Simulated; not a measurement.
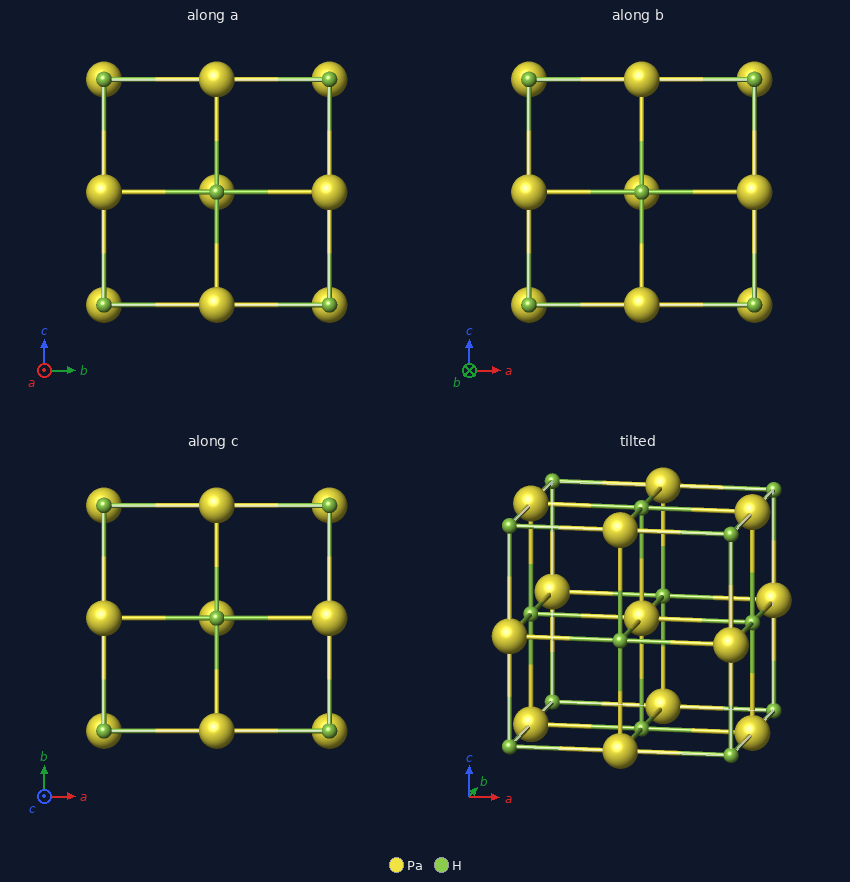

Structure drawing (ball-and-stick), viewed along the a axis, along the b axis, along the c axis and slightly off an axis. Lines trace the edges of the conventional unit cell.

Lattice parameters: a = 5.133 Å, b = 5.133 Å, c = 5.133 Å, α = 90.00°, β = 90.00°, γ = 90.00°. Put a along x and b in the xy plane.

### Convert the drawing into a POSCAR file.

```
Pa H
1.0
     5.133    0.000    0.000
     0.000    5.133    0.000
     0.000    0.000    5.133
Pa H
4 4
Direct
  0.5000 0.0000 0.0000
  0.5000 0.5000 0.5000
  0.0000 0.0000 0.5000
  0.0000 0.5000 0.0000
  0.0000 0.0000 0.0000
  0.0000 0.5000 0.5000
  0.5000 0.0000 0.5000
  0.5000 0.5000 0.0000
```

Its origin is a structure type filled with these elements by a generator (whether the compound takes this form wasn't checked). Earlier steps of the study may have refined or changed the cell and positions. An electronic-structure calculation with the program was run on it.

At this level of theory the cell isn't at rest (stretched, at -8 GPa), so its distances can differ from those at equilibrium, the more so the softer the solid.

Time and hardware: the PBE+U single point behind this (2 atoms in its input) took 25 s of wall time on 2 threads (processor not recorded). The program was a development build.
